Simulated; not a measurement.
**CH2BClS: molecular dynamics**

The plan is to follow the molecule's vibrations and see whether its bonds hold. The start is relaxed first. Runs: 150 steps of 0.5 fs at constant energy, with velocities drawn for 100 K; 120 steps of 4 fs at constant energy (fourth-order Milne integrator), with velocities drawn for 50 K. SMILES of the start: ClB1CS1.

Program: an electronic-structure code. Level of theory: RKS PBE0/def2-SVP. These are calculated values, not measurements.

### Step 1. The structure to begin with

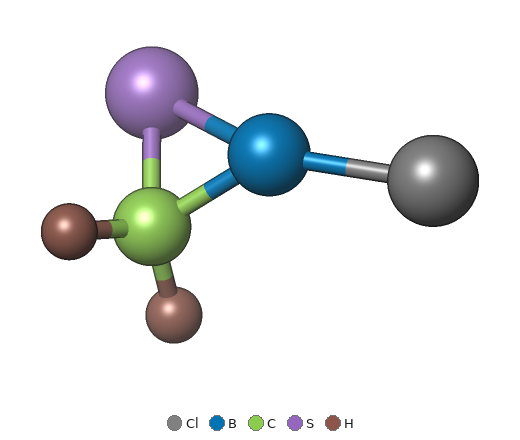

Start, viewed from a free direction; chlorine grey, boron blue, carbon green, sulfur purple, hydrogen brown.

Structure file:

```xyz
6

Cl   -1.0017   -2.3374    0.5314
B    -0.4244   -0.7456   -0.2542
C     0.4210    0.5266    0.0265
S    -0.7891    1.0843   -0.9361
H     1.4307    0.5235   -0.5065
H     0.4057    0.8846    1.0927
```

### Step 2. Preparing the start

input.yaml

```yaml
crystal:
  periodic: [false, false, false]
  atoms:
    - { symbol: Cl, position_ang: [-1.0017, -2.3374, 0.5314] }
    - { symbol: B, position_ang: [-0.4244, -0.7456, -0.2542] }
    - { symbol: C, position_ang: [0.421, 0.5266, 0.0265] }
    - { symbol: S, position_ang: [-0.7891, 1.0843, -0.9361] }
    - { symbol: H, position_ang: [1.4307, 0.5235, -0.5065] }
    - { symbol: H, position_ang: [0.4057, 0.8846, 1.0927] }
basis:
  gaussian: { orbitals: def2-SVP }
hamiltonian:
  xc: pbe0
relax:
  f_tol: 0.02
  max_steps: 40
scf:
  lower_state_search: "off"
output:
  orbitals: {}
```

Run with:

```bash
$ dft run input.yaml --threads 1 --pin off --max-ram 2048MiB --backend cpu --events-out ev --progress --plain --runs-dir out
```

The log of the run, cut to the lines that bear on the results:

```text
Warning: RAYON_NUM_THREADS=1 ignored (pool sized by the plan → 1); use --threads N
[...]
Functional definition: PBE0
[...]
781 factors; integrals over basis functions are off by at most 3.7e-4 eV
[...]
mean field -25084.48462652 eV, -921.8378071503 hartree, gradient 3.5e-6 eV, S^2 0.000000; 0 other end points of the search recorded, 0 dependent functions left out
[...]
reference -25084.48464672 eV, -921.8378078926 hartree; 23, 23 occupied and 51, 51 virtual orbitals, 781 factors
relax step   1: F+E_penalty+E_count = -25084.48462652 eV  Δ(F+E_penalty+E_count) = +0.000e0 eV  max|allowed force component| = 5.420e0 eV/Å  Δτ_max = 0.0000 Å  (15 SCF iters, accepted)
[...]
relax step   7: F+E_penalty+E_count = -25086.30609685 eV  Δ(F+E_penalty+E_count) = -3.246e-4 eV  max|allowed force component| = 5.384e-2 eV/Å  Δτ_max = 0.0070 Å  (14 SCF iters, accepted)
[...]
relax step   8: F+E_penalty+E_count = -25086.30615856 eV  Δ(F+E_penalty+E_count) = -6.171e-5 eV  max|allowed force component| = 7.009e-3 eV/Å  Δτ_max = 0.0014 Å  (14 SCF iters, accepted)
Total energy: -25086.30617900 eV, -921.9047479690 hartree
Atom 0 at    -0.997526    -2.247075     0.269314 Å, force     0.001081     0.001768    -0.000159 eV/Å
Atom 1 at    -0.518737    -0.628315    -0.087071 Å, force    -0.002994    -0.005959     0.000964 eV/Å
Atom 2 at     0.523397     0.471442     0.120701 Å, force     0.005527     0.007009     0.000647 eV/Å
Atom 3 at    -0.988055     0.805577    -0.963218 Å, force    -0.003973     0.001543    -0.003385 eV/Å
Atom 4 at     1.472948     0.468872    -0.428239 Å, force    -0.002590    -0.000313     0.005227 eV/Å
Atom 5 at     0.550173     1.065499     1.042313 Å, force     0.002949    -0.004047    -0.003294 eV/Å
Dipole moment:     0.201976     0.042480     0.109489 e Å
Checks for a lower state left out: stability, starts, cluster_reference, orbital_swaps, neighbouring_geometries, increment
```

It took 17 s on 1 thread of Arm Neoverse V1, shared host; peak memory 0.15 GiB.

The steps of the relaxation:

| step | energy from step 1 (eV) | largest force component (eV/Å) |
| --- | --- | --- |
| 1 | 0.0000 | 5.4196 |
| 2 | -1.3517 | 2.6948 |
| 3 | -1.7119 | 1.9270 |
| 4 | -1.8147 | 0.3082 |
| 5 | -1.8197 | 0.1679 |
| 6 | -1.8211 | 0.0468 |
| 7 | -1.8215 | 0.0538 |
| 8 | -1.8215 | 0.0070 |

Step 1 is the start.

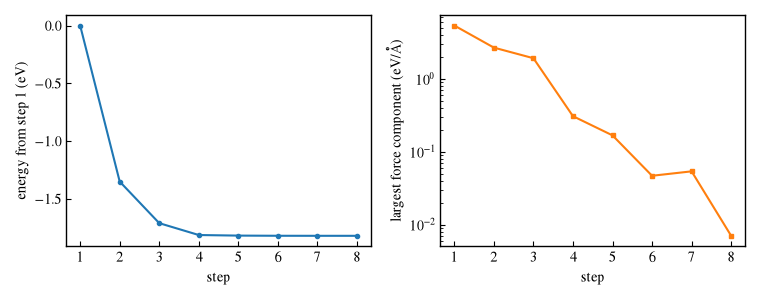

How energy and force went from step to step.

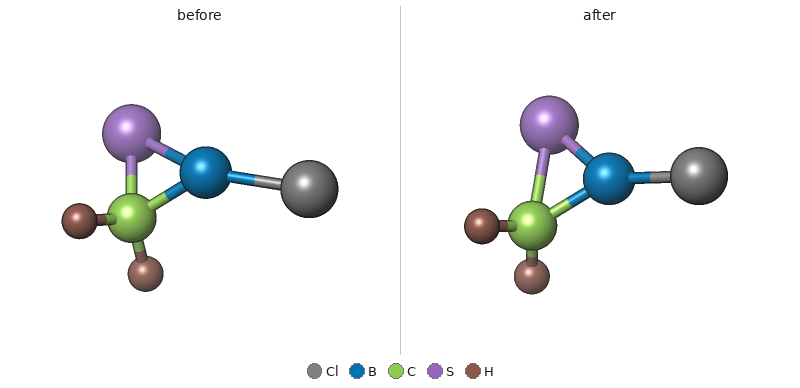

Before and after, at one scale.

After: Bond lengths: Cl1–B2 1.725 Å, B2–C3 1.529 Å, B2–S4 1.745 Å, C3–S4 1.890 Å, C3–H5 1.097 Å, C3–H6 1.097 Å. Angles: Cl1–B2–C3 146.7°, Cl1–B2–S4 143.1°, C3–B2–S4 70.2°, B2–C3–S4 60.3°, B2–C3–H5 121.4°, B2–C3–H6 121.4°, S4–C3–H5 113.9°, S4–C3–H6 113.9°, H5–C3–H6 113.6°, B2–S4–C3 49.6°.

### Step 3. Run 1

150 steps of 0.5 fs at constant energy, with velocities drawn for 100 K, from the relaxed start.

input.yaml

```yaml
crystal:
  periodic: [false, false, false]
  atoms:
    - { symbol: Cl, position_ang: [-0.997526, -2.247075, 0.269314] }
    - { symbol: B, position_ang: [-0.518737, -0.628315, -0.087071] }
    - { symbol: C, position_ang: [0.523397, 0.471442, 0.120701] }
    - { symbol: S, position_ang: [-0.988055, 0.805577, -0.963218] }
    - { symbol: H, position_ang: [1.472948, 0.468872, -0.428239] }
    - { symbol: H, position_ang: [0.550173, 1.065499, 1.042313] }
basis:
  gaussian: { orbitals: def2-SVP }
hamiltonian:
  xc: pbe0
md:
  timestep: 0.5
  n_steps: 150
  ensemble: nve
  temperature: 100.0
  initial_velocities: maxwell_boltzmann
  seed: 532586
scf:
  lower_state_search: "off"
```

Run with:

```bash
$ dft run input.yaml --threads 1 --pin off --max-ram 2048MiB --backend cpu --events-out ev --progress --plain --runs-dir out
```

The log of the run, cut to the lines that bear on the results:

```text
Warning: RAYON_NUM_THREADS=1 ignored (pool sized by the plan → 1); use --threads N
[...]
[... 1 set-up line as earlier in the session ...]
[...]
778 factors; integrals over basis functions are off by at most 3.2e-4 eV
[...]
mean field -25086.30614048 eV, -921.9047465535 hartree, gradient 4.1e-6 eV, S^2 0.000000; 0 other end points of the search recorded, 0 dependent functions left out
[...]
reference -25086.30616091 eV, -921.9047473042 hartree; 23, 23 occupied and 51, 51 virtual orbitals, 778 factors
md step     0: t =     0.00 fs  T =   100.0 K  F+E_penalty+E_count = -25086.30614048 eV  E_kin = 0.051704 eV  conserved = -25086.25443648 eV  (15 SCF iters)
[...]
md step    19: t =     9.50 fs  T =    30.4 K  F+E_penalty+E_count = -25086.27009242 eV  E_kin = 0.015705 eV  conserved = -25086.25438775 eV  (14 SCF iters)
[...]
md step    38: t =    19.00 fs  T =    42.6 K  F+E_penalty+E_count = -25086.27645172 eV  E_kin = 0.022046 eV  conserved = -25086.25440621 eV  (14 SCF iters)
[...]
md step    57: t =    28.50 fs  T =    55.6 K  F+E_penalty+E_count = -25086.28317206 eV  E_kin = 0.028762 eV  conserved = -25086.25440981 eV  (14 SCF iters)
[...]
md step    74: t =    37.00 fs  T =    31.2 K  F+E_penalty+E_count = -25086.27051062 eV  E_kin = 0.016107 eV  conserved = -25086.25440405 eV  (14 SCF iters)
md step    75: t =    37.50 fs  T =    28.6 K  F+E_penalty+E_count = -25086.26919765 eV  E_kin = 0.014795 eV  conserved = -25086.25440230 eV  (14 SCF iters)
```

### Step 4. The log goes on: dynamics from the start

Output, continued, cut to the lines that bear on the results:

```text
md step    76: t =    38.00 fs  T =    26.2 K  F+E_penalty+E_count = -25086.26796128 eV  E_kin = 0.013562 eV  conserved = -25086.25439963 eV  (14 SCF iters)
[...]
md step    94: t =    47.00 fs  T =    60.2 K  F+E_penalty+E_count = -25086.28554479 eV  E_kin = 0.031133 eV  conserved = -25086.25441209 eV  (14 SCF iters)
[...]
md step   112: t =    56.00 fs  T =    73.4 K  F+E_penalty+E_count = -25086.29235292 eV  E_kin = 0.037946 eV  conserved = -25086.25440659 eV  (15 SCF iters)
[...]
md step   130: t =    65.00 fs  T =    35.8 K  F+E_penalty+E_count = -25086.27291152 eV  E_kin = 0.018507 eV  conserved = -25086.25440407 eV  (14 SCF iters)
[...]
md step   148: t =    74.00 fs  T =    50.8 K  F+E_penalty+E_count = -25086.28065345 eV  E_kin = 0.026247 eV  conserved = -25086.25440627 eV  (14 SCF iters)
[...]
md step   149: t =    74.50 fs  T =    54.1 K  F+E_penalty+E_count = -25086.28237662 eV  E_kin = 0.027967 eV  conserved = -25086.25440942 eV  (14 SCF iters)
[...]
md step   150: t =    75.00 fs  T =    57.3 K  F+E_penalty+E_count = -25086.28405080 eV  E_kin = 0.029639 eV  conserved = -25086.25441182 eV  (14 SCF iters)
Total energy: -25086.28407126 eV, -921.9039355248 hartree
Atom 0 at    -0.998225    -2.251391     0.260838 Å, force     0.058832     0.171604     0.079460 eV/Å
Atom 1 at    -0.522542    -0.613316    -0.035004 Å, force    -0.214807     0.102432    -0.346728 eV/Å
Atom 2 at     0.539818     0.469938     0.127859 Å, force    -0.104311     0.339472    -0.252746 eV/Å
Atom 3 at    -0.993358     0.803836    -0.971404 Å, force     0.253465    -0.388008     0.369277 eV/Å
Atom 4 at     1.469797     0.443716    -0.453688 Å, force     0.026392    -0.076651     0.050467 eV/Å
Atom 5 at     0.591698     1.154909     0.982533 Å, force    -0.019571    -0.148850     0.100270 eV/Å
Dipole moment:     0.217865     0.049936     0.122056 e Å
Checks for a lower state left out: stability, starts, cluster_reference, orbital_swaps, neighbouring_geometries, increment
```

Wall time 3.8 min (1 thread of Arm Neoverse V1, shared host); peak memory 0.25 GiB.

### Step 5. Frames and traces

One step in 6; energies are changes from step 0:

| time (fs) | T (K) | potential energy change (meV/atom) | total energy change (meV/atom) |
| --- | --- | --- | --- |
| 0.0 | 100 | 0.0 | 0.00 |
| 3.0 | 85 | 1.3 | 0.00 |
| 6.0 | 56 | 3.8 | 0.01 |
| 9.0 | 32 | 5.8 | 0.01 |
| 12.0 | 27 | 6.3 | 0.01 |
| 15.0 | 34 | 5.7 | 0.01 |
| 18.0 | 41 | 5.1 | 0.00 |
| 21.0 | 45 | 4.7 | 0.00 |
| 24.0 | 48 | 4.5 | 0.01 |
| 27.0 | 53 | 4.0 | 0.00 |
| 30.0 | 57 | 3.7 | 0.00 |
| 33.0 | 52 | 4.1 | 0.00 |
| 36.0 | 36 | 5.5 | 0.00 |
| 39.0 | 22 | 6.7 | 0.01 |
| 42.0 | 23 | 6.6 | 0.01 |
| 45.0 | 42 | 5.0 | 0.01 |
| 48.0 | 69 | 2.7 | 0.00 |
| 51.0 | 84 | 1.4 | 0.00 |
| 54.0 | 82 | 1.6 | 0.00 |
| 57.0 | 69 | 2.7 | 0.01 |
| 60.0 | 55 | 3.9 | 0.01 |
| 63.0 | 43 | 4.9 | 0.00 |
| 66.0 | 33 | 5.8 | 0.01 |
| 69.0 | 30 | 6.0 | 0.01 |
| 72.0 | 39 | 5.3 | 0.01 |
| 75.0 | 57 | 3.7 | 0.00 |

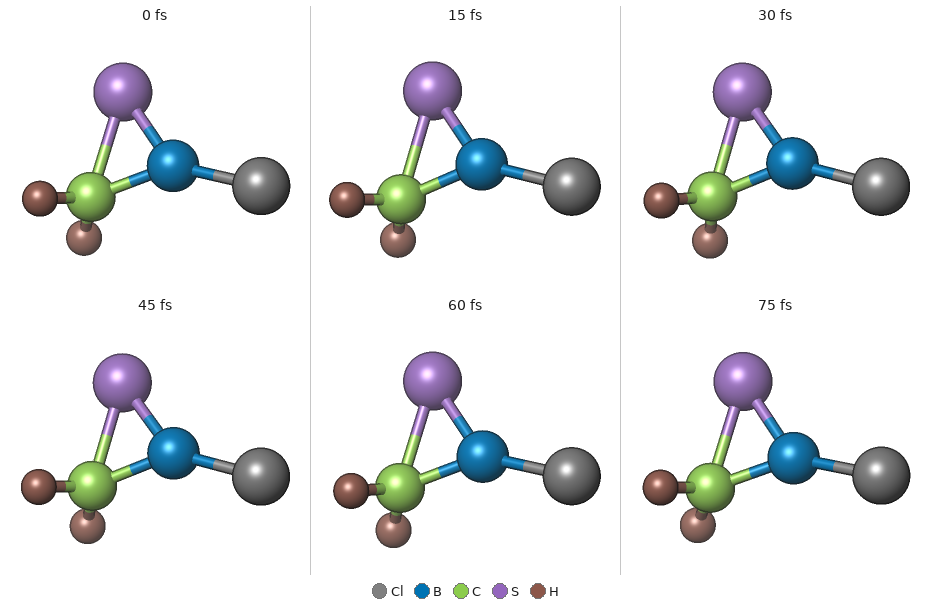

Six frames of the run, seen from a free direction. Sticks join atoms within a bonding distance in each frame.

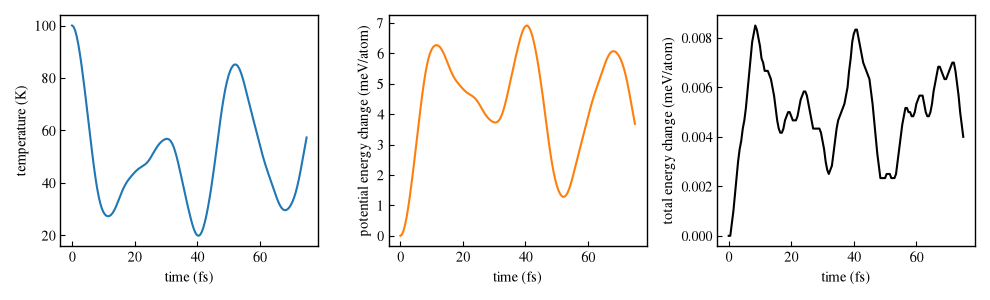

Time series of the run, each on its own scale.

(Part 1 of 2 ends here.)
